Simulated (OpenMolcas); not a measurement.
# A workflow on C6H10OS (SMILES CS/C(C)=C\C(C)=O)

Wanted: a single-point energy (singlet C6H10OS, HF/ANO-XS-MB), then the energy (singlet C6H10OS, CASSCF(8,8)/ANO-XS-VDZP), then a single-point energy (singlet C6H10OS, CASPT2(8,8)/ANO-XS-VDZP), then a single-point energy (singlet C6H10OS, CASPT2(8,8)/ANO-XS-VDZP) of C6H10OS. 

Program for the calculation: OpenMolcas 26.06.

### 1 The molecule

The species is C6H10OS (18 atoms), meant as a singlet with charge 0. As SMILES, `CS/C(C)=C\C(C)=O`. Geometry: relaxed at GFN2-xTB. This is a higher conformer, about 10 kJ/mol above the lowest found by a separate search.

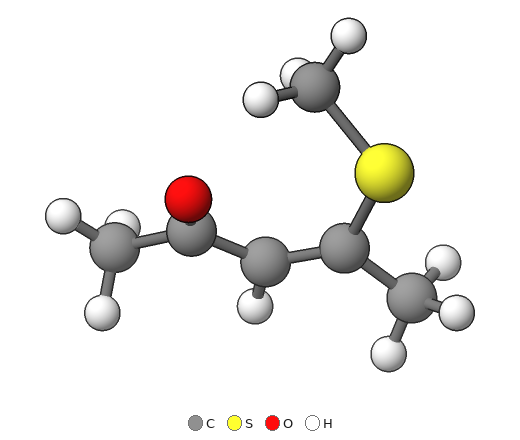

The structure, seen from a chosen angle (carbon grey, sulfur yellow, oxygen red, hydrogen white).

### 2 A single-point energy at HF/ANO-XS-MB (DKH2) (run 1)

Input file step1.inp:

```
&GATEWAY
Coord
18
angstrom
C       -0.358310      -0.573490       2.379620
S       -1.694350       0.177200       1.416710
C       -1.188860       0.152810      -0.257260
C       -2.376380       0.028540      -1.162890
C        0.064960       0.184180      -0.754110
C        1.315260       0.525070      -0.093920
C        2.547800       0.200180      -0.911380
O        1.399890       1.089460       0.982540
H       -0.798630      -0.820580       3.340040
H       -0.019420      -1.471860       1.872400
H        0.461380       0.129880       2.498470
H       -2.118760       0.272620      -2.189700
H       -3.167850       0.692300      -0.820880
H       -2.766310      -0.988120      -1.127870
H        0.159480       0.015930      -1.820450
H        2.589820       0.859810      -1.776040
H        3.438980       0.353320      -0.309120
H        2.511300      -0.827240      -1.266170
Basis
ANO-XS-MB
Group
NoSym
&SEWARD
Relativistic
R02E00
&SCF
PrOrbitals
0
```

Run with:

```bash
export MOLCAS_MEM=1860
pymolcas step1.inp > step1.log
```

Standard output, shortened:

```text
--- Start Module: gateway ---
[...]
--- Stop Module: gateway /rc=_RC_ALL_IS_WELL_ ---
--- Start Module: seward ---
[...]
      Basis functions           54
--- Stop Module: seward /rc=_RC_ALL_IS_WELL_ ---
[...]
--- Start Module: scf ---
[...]
       Convergence after  13 Iterations
[...]
::    Total SCF energy                               -705.7314769136
[...]
      Total spin, S                                     0.0000000000
[...]
      Total electronic charge=   70.000000
      Total            charge=   -0.000000
[...]
      Dipole Moment (debye):
      Origin of the operator (angstrom)=   -0.2417    0.2115    0.3829
                   X= -7.4326E-01               Y= -2.0613E+00               Z= -2.1234E+00           Total=  3.0512E+00
      Quadrupole Moment (debye*angstrom):
[...]
--- Stop Module: scf /rc=_RC_ALL_IS_WELL_ ---
[...]
```

It took 2.9 s on 1 thread of Arm Neoverse V2, shared host; peak memory 0.39 GiB.

### 3 A single-point energy at CASSCF(8,8)/ANO-XS-VDZP (DKH2, RICD fitting) (run 2)

Input file step2.inp:

```
&GATEWAY
Coord
18
angstrom
C       -0.358310      -0.573490       2.379620
S       -1.694350       0.177200       1.416710
C       -1.188860       0.152810      -0.257260
C       -2.376380       0.028540      -1.162890
C        0.064960       0.184180      -0.754110
C        1.315260       0.525070      -0.093920
C        2.547800       0.200180      -0.911380
O        1.399890       1.089460       0.982540
H       -0.798630      -0.820580       3.340040
H       -0.019420      -1.471860       1.872400
H        0.461380       0.129880       2.498470
H       -2.118760       0.272620      -2.189700
H       -3.167850       0.692300      -0.820880
H       -2.766310      -0.988120      -1.127870
H        0.159480       0.015930      -1.820450
H        2.589820       0.859810      -1.776040
H        3.438980       0.353320      -0.309120
H        2.511300      -0.827240      -1.266170
Basis = ANO-XS-MB
Group = NoSym
&SEWARD
Relativistic = R02E00
&RASSCF
FileOrb = $CurrDir/step1.ScfOrb
Spin = 1
Nactel = 8 0 0
Inactive = 31
Ras2 = 8
OrbListing = Nothing
>>> COPY $Project.RunFile RUNFIL1
>>> COPY $Project.RasOrb INPORB
&GATEWAY
Coord
18
angstrom
C       -0.358310      -0.573490       2.379620
S       -1.694350       0.177200       1.416710
C       -1.188860       0.152810      -0.257260
C       -2.376380       0.028540      -1.162890
C        0.064960       0.184180      -0.754110
C        1.315260       0.525070      -0.093920
C        2.547800       0.200180      -0.911380
O        1.399890       1.089460       0.982540
H       -0.798630      -0.820580       3.340040
H       -0.019420      -1.471860       1.872400
H        0.461380       0.129880       2.498470
H       -2.118760       0.272620      -2.189700
H       -3.167850       0.692300      -0.820880
H       -2.766310      -0.988120      -1.127870
H        0.159480       0.015930      -1.820450
H        2.589820       0.859810      -1.776040
H        3.438980       0.353320      -0.309120
H        2.511300      -0.827240      -1.266170
Basis = ANO-XS-VDZP
Group = NoSym
RICD
&SEWARD
Relativistic = R02E00
>>> COPY $Project.RunFile RUNFIL2
&EXPBAS
&RASSCF
FileOrb = $Project.ExpOrb
Spin = 1
Nactel = 8 0 0
Inactive = 31
Ras2 = 8
OrbListing = Nothing
OrbAppear = Compact
```

Run with:

```bash
export MOLCAS_MEM=1860
pymolcas step2.inp > step2.log
```

Standard output, shortened:

```text
--- Start Module: gateway ---
[...]
--- Stop Module: gateway /rc=_RC_ALL_IS_WELL_ ---
[...]
      Basis functions           54
[...]
      Number of active orbitals                  8
[...]
      Spin quantum number                      0.0
[...]
      Active orbitals                            8
[...]
      Number of CSFs                          1764
[...]
      Number of root(s) required                 1
[...]
      Convergence after 24 iterations
[...]
      printout of CI-coefficients larger than  0.05 for root  1
      energy=    -705.824368
      conf/sym  11111111     Coeff  Weight
             1  22220000  -0.94052 0.88458
            18  22202000   0.08550 0.00731
            20  22200200   0.07619 0.00581
            29  22udud00   0.18211 0.03316
            58  22022000   0.16893 0.02854
            60  22020200   0.07846 0.00616
[...]
      Natural orbitals and occupation numbers for root  1
      sym 1:   1.975433   1.970519   1.883916   1.930268   0.118598   0.067868   0.028341   0.025057
      ************************************************************************************************************************
      *                                                    Final results                                                     *
[...]
::    RASSCF root number  1 Total energy:   -705.82436805
[...]
      Basis functions          166
[...]
--- Start Module: expbas ---
[...]
--- Stop Module: expbas /rc=_RC_ALL_IS_WELL_ ---
--- Start Module: rasscf ---
[...]
      Convergence after 19 iterations
[...]
      Natural orbitals and occupation numbers for root  1
      sym 1:   1.979314   1.974793   1.912285   1.940341   0.093318   0.054493   0.024960   0.020495
      ************************************************************************************************************************
      *                                                    Final results                                                     *
[...]
::    RASSCF root number  1 Total energy:   -706.69460880
[...]
      Total electronic charge=   70.000000
      Total            charge=   -0.000000
[...]
      Dipole Moment (debye):
      Origin of the operator (angstrom)=   -0.2417    0.2115    0.3829
                   X=  3.7940E-01               Y= -1.7344E+00               Z= -2.2185E+00           Total=  2.8414E+00
      Quadrupole Moment (debye*angstrom):
[...]
--- Stop Module: rasscf /rc=_RC_ALL_IS_WELL_ ---
[...]
```

It took 37 s on 1 thread of Arm Neoverse V2, shared host; peak memory 0.39 GiB.

Run 3 isn't shown in full; the table further down has it.

### 4 The distorted shape: the energy at CASPT2(8,8)/ANO-XS-VDZP (DKH2, RICD fitting, ipea shift 0.25 Eh, pt2 variant SS) (run 4)

Input file step4.input:

```
&GATEWAY
  Coord
  18
  angstrom
  C       -0.768131      -0.925154       2.320199
  S       -2.104171      -0.174464       1.357289
  C       -1.598681      -0.198854      -0.316681
  C       -2.786201      -0.323124      -1.222311
  C       -0.344861      -0.167484      -0.813531
  C        0.905439       0.173406      -0.153341
  C        2.137979      -0.151484      -0.970801
  O        0.990069       0.737796       0.923119
  H       -1.208451      -1.172244       3.280619
  H       -0.429241      -1.823524       1.812979
  H        0.461380       0.129880       2.498470
  H       -2.528581      -0.079044      -2.249121
  H       -3.577671       0.340636      -0.880301
  H       -3.176131      -1.339784      -1.187291
  H       -0.250341      -0.335734      -1.879871
  H        2.179999       0.508146      -1.835461
  H        3.029159       0.001656      -0.368541
  H        2.101479      -1.178904      -1.325591
  Basis = ANO-XS-VDZP
  Group = NoSym
  RICD

&SEWARD
  Relativistic = R02E00

&RASSCF
  FileOrb = $CurrDir/step2.RasOrb
  Spin = 1
  Nactel = 8 0 0
  Inactive = 31
  Ras2 = 8
  OrbListing = Nothing
  OrbAppear = Compact

&CASPT2
  Imaginary = 0.2
```

Run with:

```bash
export MOLCAS_MEM=1860
pymolcas step4.input > step4.log
```

Standard output, shortened:

```text
--- Start Module: gateway ---
[...]
--- Stop Module: gateway /rc=_RC_ALL_IS_WELL_ ---
[...]
      Basis functions          166
[...]
--- Start Module: rasscf ---
[...]
      Number of active orbitals                  8
[...]
      Spin quantum number                      0.0
[...]
      Active orbitals                            8
[...]
      Number of CSFs                          1764
[...]
      Number of root(s) required                 1
[...]
      Convergence after 16 iterations
[...]
      printout of CI-coefficients larger than  0.05 for root  1
      energy=    -706.600288
      conf/sym  11111111     Coeff  Weight
             1  22220000  -0.95270 0.90765
            18  22202000   0.08729 0.00762
            20  22200200   0.06692 0.00448
            29  22udud00   0.16758 0.02808
            58  22022000   0.13960 0.01949
            60  22020200   0.07263 0.00527
[...]
      Natural orbitals and occupation numbers for root  1
      sym 1:   1.979229   1.974580   1.914033   1.941549   0.091422   0.053426   0.025148   0.020613
      ************************************************************************************************************************
      *                                                    Final results                                                     *
[...]
::    RASSCF root number  1 Total energy:   -706.60028796
[...]
      Total electronic charge=   70.000000
      Total            charge=   -0.000000
[...]
      Dipole Moment (debye):
      Origin of the operator (angstrom)=   -0.6484   -0.1375    0.3240
                   X=  2.5443E-01               Y= -1.6213E+00               Z= -2.5348E+00           Total=  3.0197E+00
      Quadrupole Moment (debye*angstrom):
[...]
--- Stop Module: rasscf /rc=_RC_ALL_IS_WELL_ ---
[...]
--- Start Module: caspt2 ---
[...]
      E2 (Variational):          -1.0549068016
      Total energy:            -707.6551947647
[...]
      Reference weight:           0.73370
[...]
::    CASPT2 Root  1     Total energy:   -707.65519476
[...]
--- Stop Module: caspt2 /rc=_RC_ALL_IS_WELL_ ---
[...]
```

Wall time 50 s (1 thread of Arm Neoverse V2, shared host); peak memory 0.27 GiB.

### 5 The series

```tsv
run	level	integral approximation	active rule	partner	energy (Eh)	dipole moment (D) of the reference	wall time
1	HF/ANO-XS-MB (DKH2)	none	–	base	-705.731477	3.05	2.9 s
2	CASSCF(8,8)/ANO-XS-VDZP (DKH2, RICD fitting)	RICD	frontier window	base	-706.694609	2.84	37 s
3	CASPT2(8,8)/ANO-XS-VDZP (DKH2, RICD fitting, ipea shift 0.25 Eh, pt2 variant SS)	RICD	frontier window	base	-707.736320	2.84	37 s
4	CASPT2(8,8)/ANO-XS-VDZP (DKH2, RICD fitting, ipea shift 0.25 Eh, pt2 variant SS)	RICD	frontier window	C1–H11 1.63 Å	-707.655195	3.02	50 s
```

### 6 Summary of results

| quantity | value |
| --- | --- |
| distorted shape: total energy | -707.65519 Eh |
| distorted shape: dipole moment (CASSCF density) | 3.02 D |
| energy change with the C1–H11 bond stretched from 1.087 to 1.630 Å | 2.208 eV |

With the C1–H11 bond stretched from 1.087 to 1.630 Å the energy rises by 2.21 eV (51 kcal/mol). The first shape isn't relaxed at this level, so the change isn't measured from a minimum. In run 1 the basis is minimal, so the values are rough. All runs together took 2.1 min, the longest 50 s.
